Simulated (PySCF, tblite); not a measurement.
# C4H7N: changes of charge

What do calculations give for the changes of charge of C4H7N (`N=CC1CC1`)?

Computed with tblite 0.8.0 and PySCF 2.14.0 and routines of our own; the level stands in each step. Atoms count from 0.

## (1) The system as given

12 atoms, charge 0, multiplicity 1; geometry from: start built from the parent or by distance geometry.

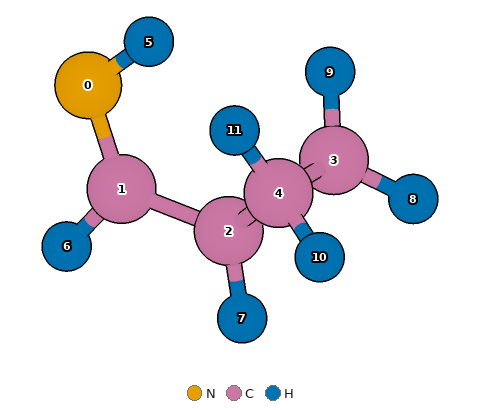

The starting geometry (nitrogen amber, carbon pink, hydrogen blue).

## (2) Relaxing the molecule with GFN2-xTB

The job: settings as JSON, then the geometry in Å.

```
{"job": {"kind": "relax", "xc": "GFN2-xTB", "basis": "xTB"}, "charge": 0, "multiplicity": 1}
N      2.005400     0.314700     0.608500
C      1.425500    -0.490300    -0.236300
C     -0.005800    -0.519000    -0.460200
C     -1.023400    -0.225200     0.614700
C     -0.842500     0.753700    -0.463300
H      1.282800     0.930300     1.040400
H      2.055800    -1.219700    -0.775800
H     -0.303600    -1.257500    -1.184500
H     -1.923700    -0.834400     0.644400
H     -0.670200     0.013200     1.630300
H     -1.635300     0.839500    -1.220900
H     -0.362600     1.693300    -0.249300
```

On the command line:

```console
$ OMP_NUM_THREADS=1 python redox_run.py task.json out
```

This one command runs all jobs of the session in turn.

Output:

```text
step      E/eV     max force
  0    -407.80856    2.984
  1    -407.87911    2.548
  2    -407.92630    0.582
  3    -407.93704    0.353
  4    -407.95735    0.361
  5    -407.96218    0.347
  6    -407.97107    0.267
  7    -407.97752    0.219
  8    -407.98056    0.118
  9    -407.98157    0.076
 10    -407.98216    0.063
 11    -407.98256    0.056
 12    -407.98281    0.038
 13    -407.98296    0.035
 14    -407.98307    0.028
 15    -407.98316    0.025
 16    -407.98324    0.022
 17    -407.98331    0.021
 18    -407.98335    0.016
 19    -407.98338    0.016
 20    -407.98340    0.016
 21    -407.98343    0.016
 22    -407.98347    0.016
 23    -407.98349    0.014
 24    -407.98351    0.012
 25    -407.98352    0.010
```

Step by step:

| step | energy from step 0 (eV) | largest force (eV/Å) |
| --- | --- | --- |
| 0 | 0.0000 | 2.9844 |
| 1 | -0.0706 | 2.5482 |
| 2 | -0.1177 | 0.5815 |
| 3 | -0.1285 | 0.3530 |
| 4 | -0.1488 | 0.3612 |
| 5 | -0.1536 | 0.3473 |
| 6 | -0.1625 | 0.2672 |
| 7 | -0.1690 | 0.2188 |
| 8 | -0.1720 | 0.1183 |
| 9 | -0.1730 | 0.0755 |
| 10 | -0.1736 | 0.0633 |
| 11 | -0.1740 | 0.0559 |
| 12 | -0.1742 | 0.0381 |
| 13 | -0.1744 | 0.0354 |
| 14 | -0.1745 | 0.0281 |
| 15 | -0.1746 | 0.0245 |
| 16 | -0.1747 | 0.0224 |
| 17 | -0.1748 | 0.0211 |
| 18 | -0.1748 | 0.0159 |
| 19 | -0.1748 | 0.0164 |
| 20 | -0.1748 | 0.0158 |
| 21 | -0.1749 | 0.0162 |
| 22 | -0.1749 | 0.0162 |
| 23 | -0.1749 | 0.0142 |
| 24 | -0.1750 | 0.0122 |
| 25 | -0.1750 | 0.0096 |

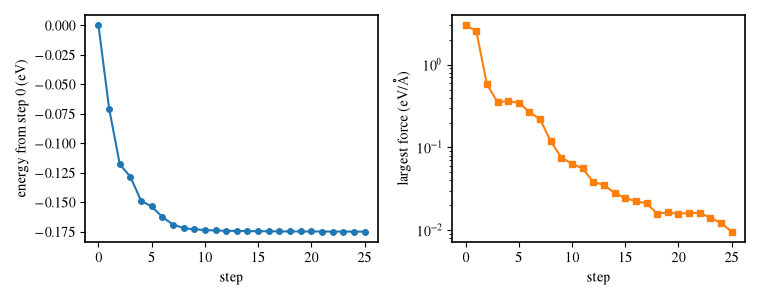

Energy and force, step by step.

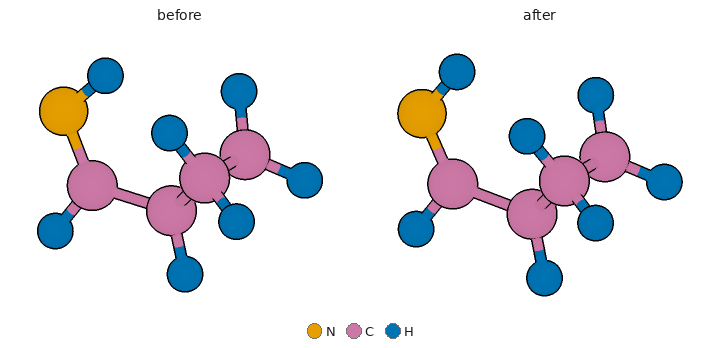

The geometry before (left) and after (right).

Close pairs (by a distance rule), those that changed most:

| bond | before (Å) | after (Å) | change (Å) |
| --- | --- | --- | --- |
| N0–C1 | 1.303 | 1.256 | -0.047 |
| C1–C2 | 1.449 | 1.477 | +0.028 |
| N0–H5 | 1.043 | 1.020 | -0.022 |
| C3–H9 | 1.101 | 1.081 | -0.021 |
| C4–H10 | 1.100 | 1.079 | -0.021 |
| C3–C4 | 1.467 | 1.487 | +0.019 |
| C1–H6 | 1.105 | 1.087 | -0.017 |
| C2–C4 | 1.523 | 1.512 | -0.011 |

The end geometry stands in the next job.

## (3) Harmonic vibrations with GFN2-xTB

The job: settings as JSON, then the geometry in Å.

```
{"job": {"kind": "ir", "xc": "GFN2-xTB", "basis": "xTB"}, "charge": 0, "multiplicity": 1}
N      2.008037     0.307654     0.595503
C      1.400192    -0.458159    -0.193370
C     -0.046079    -0.528490    -0.486817
C     -1.039357    -0.244414     0.616402
C     -0.863585     0.743285    -0.480725
H      1.414131     0.967941     1.098050
H      2.019972    -1.167736    -0.736315
H     -0.320682    -1.284106    -1.211510
H     -1.941057    -0.836464     0.643807
H     -0.642900    -0.010607     1.594118
H     -1.642335     0.842513    -1.221273
H     -0.343940     1.667211    -0.269922
```

Output:

```text
mode    cm-1     km/mol
  1     122.9      0.09
  2     249.8      2.62
  3     283.2      3.13
  4     589.6      5.35
  5     752.3     19.51
  6     798.9      0.24
  7     844.1      3.36
  8     871.9      6.63
  9     948.2      1.04
 10    1021.0     27.83
 11    1064.6     11.43
 12    1068.1      4.67
 13    1080.0     36.02
 14    1088.1      8.26
 15    1094.4      0.01
 16    1154.9      0.01
 17    1189.8     77.94
 18    1244.8      0.15
 19    1358.2     13.48
 20    1370.6     49.42
 21    1437.7      0.00
 22    1484.7      8.55
 23    1724.5    187.73
 24    2996.7     50.77
 25    3057.3     28.54
 26    3077.6     16.62
 27    3080.5     16.63
 28    3094.2     17.83
 29    3108.7     51.75
 30    3302.8     26.66
ZPE 266.529  H(298)-E 282.696  G(298)-E 192.982 kJ/mol  S 300.90 J/(mol K)
```

The strongest bands and the atoms that carry them (share of the mass-weighted mode):

| cm⁻¹ | km/mol | atoms |
| --- | --- | --- |
| 1021 | 27.8 | C2 25 %, C4 17 %, C3 17 %, H9 10 % |
| 1080 | 36.0 | H6 44 %, H5 44 % |
| 1190 | 77.9 | H5 51 %, H6 22 %, N0 13 % |
| 1371 | 49.4 | C2 29 %, H7 14 %, C1 11 % |
| 1724 | 187.7 | C1 59 %, N0 38 % |
| 2997 | 50.8 | H6 92 % |
| 3057 | 28.5 | H7 89 % |
| 3109 | 51.8 | H8 41 %, H10 31 % |

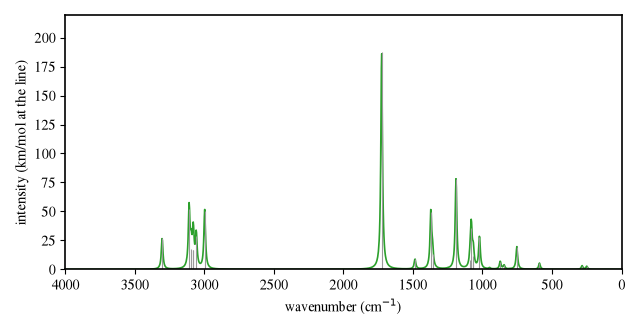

The infrared spectrum from these modes, unscaled. Lines are broadened to a width of 14 cm⁻¹ (Lorentzian).

## (4) Relaxing the molecule at PBE0-D3(BJ)/def2-SVP

Settings changed since step 3:

```diff
@@ -1,2 +1,2 @@
-{"job": {"kind": "ir", "xc": "GFN2-xTB", "basis": "xTB"}, "charge": 0, "multiplicity": 1}
+{"job": {"xc": "PBE0", "basis": "def2-SVP", "d3": "d3bj", "grid": 1, "kind": "geom"}, "charge": 0, "multiplicity": 1}
 N      2.008037     0.307654     0.595503
```

Output:

```text
step   0  E = -210.93738166  max force = 0.018018
step   1  E = -210.93895469  max force = 0.001974
step   2  E = -210.93896846  max force = 0.000121
optimisation converged
```

It took 20 s on 1 thread of Intel Xeon at 2.70GHz, shared host.

Step by step:

```csv
step,energy from step 0 (eV),largest force component (eV/Å)
0,0.0000,0.9265
1,-0.0428,0.1015
2,-0.0432,0.0062
```

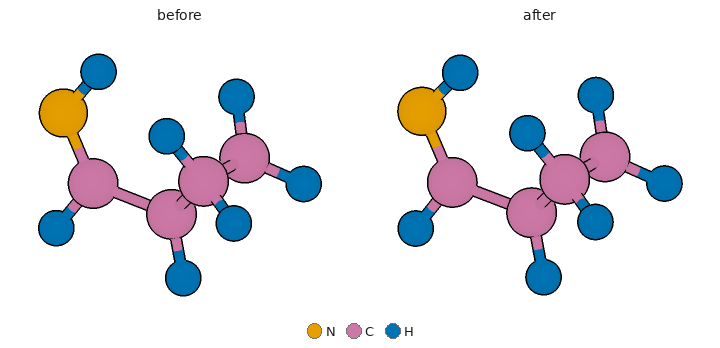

Before and after, at one scale.

Close pairs (by a distance rule), those that changed most:

```csv
bond,before (Å),after (Å),change (Å)
C1–H6,1.087,1.104,+0.016
C3–H9,1.081,1.095,+0.014
C4–H11,1.081,1.095,+0.014
C3–H8,1.079,1.093,+0.014
C4–H10,1.079,1.093,+0.014
N0–C1,1.256,1.269,+0.013
C1–C2,1.477,1.489,+0.011
C2–H7,1.082,1.093,+0.011
```

The next job starts from the end point, and lists it.

```csv
at the end point,value
point group (found at 0.08 Å tolerance),Cs
"rotational constants (GHz, main isotopes)","11.307, 3.821, 3.675"
dipole moment (D),2.70
```

## (5) Single point (C4H7N): wB97X-D3(BJ)/ma-def2-TZVP

Geometry: PBE0-D3(BJ)/def2-SVP.

The job: settings as JSON, then the geometry in Å.

```
{"job": {"kind": "sp", "xc": "wB97X", "basis": "ma-def2-TZVP", "d3": "d3bj", "grid": 2}, "charge": 0, "multiplicity": 1}
N      2.032947     0.326228     0.590244
C      1.415278    -0.448739    -0.202307
C     -0.044875    -0.516406    -0.484651
C     -1.037335    -0.254177     0.623674
C     -0.874804     0.745445    -0.463981
H      1.380908     0.963908     1.065227
H      2.028144    -1.175211    -0.763559
H     -0.326899    -1.273183    -1.221219
H     -1.942406    -0.866029     0.648923
H     -0.619877    -0.022011     1.608678
H     -1.663456     0.845097    -1.213808
H     -0.343691     1.675932    -0.239213
```

Output:

```text
coarse grid: 9752 points
cycle   1  E = -211.4896264835  dE =  8.747e-01  |g| = 4.077e-01  |ddm| = 2.499e+00
cycle   2  E = -211.4924011065  dE = -2.775e-03  |g| = 4.620e-01  |ddm| = 6.922e-01
cycle   3  E = -211.5343656867  dE = -4.196e-02  |g| = 3.903e-02  |ddm| = 3.059e-01
cycle   4  E = -211.5349270721  dE = -5.614e-04  |g| = 1.483e-02  |ddm| = 8.878e-02
cycle   5  E = -211.5350026715  dE = -7.560e-05  |g| = 5.390e-03  |ddm| = 3.297e-02
cycle   6  E = -211.5350139699  dE = -1.130e-05  |g| = 1.700e-03  |ddm| = 1.218e-02
cycle   7  E = -211.5350157698  dE = -1.800e-06  |g| = 5.685e-04  |ddm| = 5.930e-03
final grid: 93432 points
cycle   8  E = -211.5180798007  dE = -4.444e-05  |g| = 2.661e-03  |ddm| = 6.349e-02
cycle   9  E = -211.5180810769  dE = -1.276e-06  |g| = 1.674e-03  |ddm| = 8.239e-03
cycle  10  E = -211.5180816937  dE = -6.169e-07  |g| = 2.456e-04  |ddm| = 1.875e-03
cycle  11  E = -211.5180817167  dE = -2.292e-08  |g| = 8.832e-05  |ddm| = 8.137e-04
cycle  12  E = -211.5180817187  dE = -2.036e-09  |g| = 2.463e-05  |ddm| = 1.483e-04
converged SCF energy = -211.5180817187
```

Wall time 25 s (1 thread of Intel Xeon at 2.70GHz, shared host); peak memory 0.68 GiB.

## (6) Single point (C4H7N+ (doublet)): wB97X-D3(BJ)/ma-def2-TZVP

Geometry: PBE0-D3(BJ)/def2-SVP, that of another charge or spin state.

Settings changed since step 5:

```diff
@@ -1,2 +1,2 @@
-{"job": {"kind": "sp", "xc": "wB97X", "basis": "ma-def2-TZVP", "d3": "d3bj", "grid": 2}, "charge": 0, "multiplicity": 1}
+{"job": {"kind": "sp", "xc": "wB97X", "basis": "ma-def2-TZVP", "d3": "d3bj", "grid": 2}, "charge": 1, "multiplicity": 2}
 N      2.032947     0.326228     0.590244
```

Output:

```text
final grid: 93432 points
cycle   1  E = -211.1500211592  dE = -1.087e-10  |g| = 6.686e-06  |ddm| = 1.793e-05
converged SCF energy = -211.1500211592
```

Wall time 1.9 min (1 thread of Intel Xeon at 2.70GHz, shared host); peak memory 0.81 GiB.

## (7) Relaxing the molecule with GFN2-xTB

This step treats C₄H₇N+ (doublet), labelled `[NH+]=CC1CC1` (the label fixes atoms and charge, not where charge and spin sit).

The job: settings as JSON, then the geometry in Å.

```
{"job": {"kind": "relax", "xc": "GFN2-xTB", "basis": "xTB"}, "charge": 1, "multiplicity": 2}
N      2.049200     0.320100     0.585000
C      1.404500    -0.440100    -0.225300
C     -0.027400    -0.524000    -0.481500
C     -1.039800    -0.239600     0.603100
C     -0.878000     0.741600    -0.452600
H      1.369900     0.962200     1.056400
H      2.028600    -1.169400    -0.774600
H     -0.315500    -1.264200    -1.216200
H     -1.933400    -0.872900     0.647700
H     -0.629200    -0.024700     1.614000
H     -1.670400     0.841100    -1.220700
H     -0.352100     1.669200    -0.239300
```

Output:

```text
step      E/eV     max force
  0    -393.70862    4.240
  1    -393.92958    3.295
  2    -394.02041    1.424
  3    -394.07764    0.961
  4    -394.13714    0.786
  5    -394.15792    0.522
  6    -394.17895    0.356
  7    -394.19230    0.332
  8    -394.20679    0.418
  9    -394.22160    0.360
 10    -394.23760    0.460
 11    -394.24915    0.371
 12    -394.25528    0.202
 13    -394.25841    0.125
 14    -394.26094    0.119
 15    -394.26386    0.136
 16    -394.26691    0.161
 17    -394.26967    0.207
 18    -394.27232    0.176
 19    -394.27538    0.227
 20    -394.27797    0.151
 21    -394.27960    0.124
 22    -394.28040    0.076
 23    -394.28099    0.060
 24    -394.28153    0.072
 25    -394.28206    0.074
 26    -394.28245    0.049
 27    -394.28277    0.050
 28    -394.28300    0.035
 29    -394.28311    0.027
 30    -394.28316    0.020
 31    -394.28321    0.018
 32    -394.28327    0.019
 33    -394.28332    0.017
 34    -394.28334    0.012
 35    -394.28335    0.008
```

Step by step: (not every step is listed)

```
step  energy from step 0 (eV)  largest force (eV/Å)
   0                   0.0000                4.2397
   1                  -0.2210                3.2945
   2                  -0.3118                1.4236
   3                  -0.3690                0.9609
   4                  -0.4285                0.7860
   5                  -0.4493                0.5223
   6                  -0.4703                0.3558
   7                  -0.4837                0.3316
   8                  -0.4982                0.4175
  10                  -0.5290                0.4601
  12                  -0.5467                0.2022
  14                  -0.5523                0.1191
  16                  -0.5583                0.1606
  18                  -0.5637                0.1763
  20                  -0.5693                0.1512
  22                  -0.5718                0.0763
  24                  -0.5729                0.0716
  26                  -0.5738                0.0494
  28                  -0.5744                0.0354
  30                  -0.5745                0.0204
  31                  -0.5746                0.0181
  32                  -0.5747                0.0191
  33                  -0.5747                0.0168
  34                  -0.5747                0.0121
  35                  -0.5747                0.0078
```

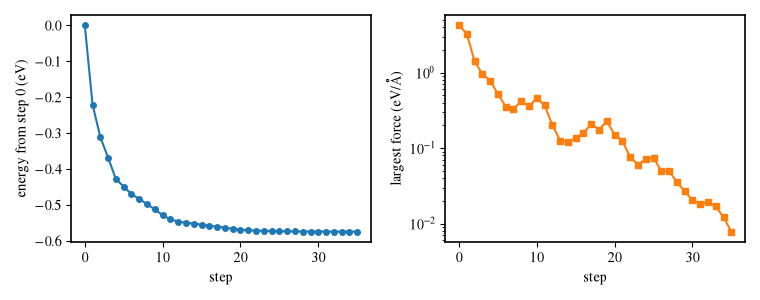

Energy and largest force along the relaxation.

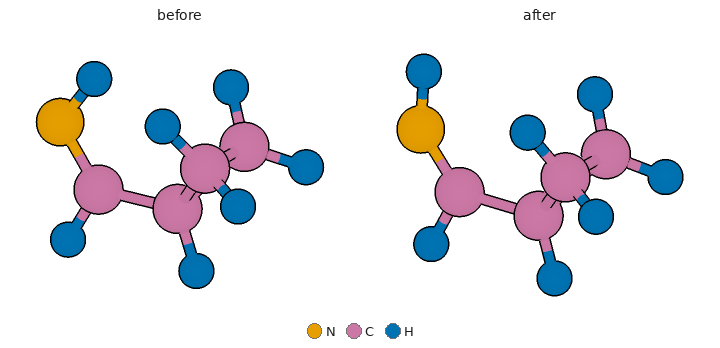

The geometry before (left) and after (right).

Close pairs (by a distance rule), those that changed most:

```csv
bond,before (Å),after (Å),change (Å)
N0–C1,1.285,1.222,-0.063
C3–C4,1.450,1.505,+0.055
N0–H5,1.047,1.007,-0.040
C3–H9,1.112,1.080,-0.032
C4–H10,1.108,1.081,-0.027
C1–C2,1.457,1.476,+0.019
C2–C4,1.525,1.510,-0.015
C3–H8,1.096,1.081,-0.015
```

The end geometry stands in the next job.

## (8) Infrared spectrum with GFN2-xTB

The job: settings as JSON, then the geometry in Å.

```
{"job": {"kind": "ir", "xc": "GFN2-xTB", "basis": "xTB"}, "charge": 1, "multiplicity": 2}
N      2.009270     0.312830     0.565285
C      1.358833    -0.403408    -0.180765
C     -0.077290    -0.523434    -0.500397
C     -1.079906    -0.283486     0.602592
C     -0.919885     0.729236    -0.499015
H      1.890543     1.061454     1.227544
H      1.938459    -1.137779    -0.762661
H     -0.307311    -1.285042    -1.233007
H     -1.937669    -0.940785     0.613578
H     -0.736279    -0.007907     1.588251
H     -1.662553     0.800849    -1.280770
H     -0.469880     1.676953    -0.244681
```

Output:

```text
mode    cm-1     km/mol
  1     105.9      0.23
  2     237.2      1.65
  3     270.6      0.00
  4     496.3     32.90
  5     545.8    120.94
  6     691.4    375.59
  7     748.6      4.50
  8     775.9     65.61
  9     824.0     22.40
 10     859.5     48.30
 11     898.0     20.64
 12     902.6     21.63
 13    1005.1      2.50
 14    1027.8     46.79
 15    1055.9      8.51
 16    1069.2      3.65
 17    1098.6     11.62
 18    1137.8      5.90
 19    1223.4      4.78
 20    1295.8     28.58
 21    1398.9     26.99
 22    1436.6     13.79
 23    1818.3    102.51
 24    2801.3    119.59
 25    3078.9      1.10
 26    3089.9     11.32
 27    3090.5     11.33
 28    3101.6      0.09
 29    3116.3      2.21
 30    3438.2    174.01
ZPE 255.043  H(298)-E 272.467  G(298)-E 179.066 kJ/mol  S 313.27 J/(mol K)
```

Which atoms move in the most intense modes:

| cm⁻¹ | km/mol | atoms |
| --- | --- | --- |
| 546 | 120.9 | H5 43 %, C1 30 %, N0 19 % |
| 691 | 375.6 | H5 46 %, N0 18 % |
| 776 | 65.6 | H8 23 %, H10 22 %, H9 18 %, H11 17 % |
| 860 | 48.3 | H6 34 %, C3 14 %, C4 14 %, C1 13 % |
| 1028 | 46.8 | H11 30 %, H9 30 %, H10 12 %, H8 12 % |
| 1818 | 102.5 | C1 55 %, N0 40 % |
| 2801 | 119.6 | H6 93 % |
| 3438 | 174.0 | H5 92 % |

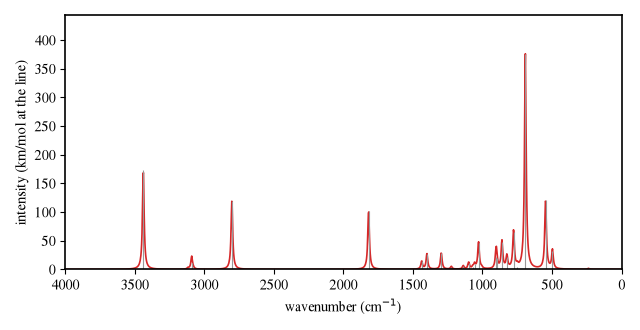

The infrared spectrum from these modes, unscaled. Lines are broadened to a width of 14 cm⁻¹ (Lorentzian).

[end of part 1 of 3]
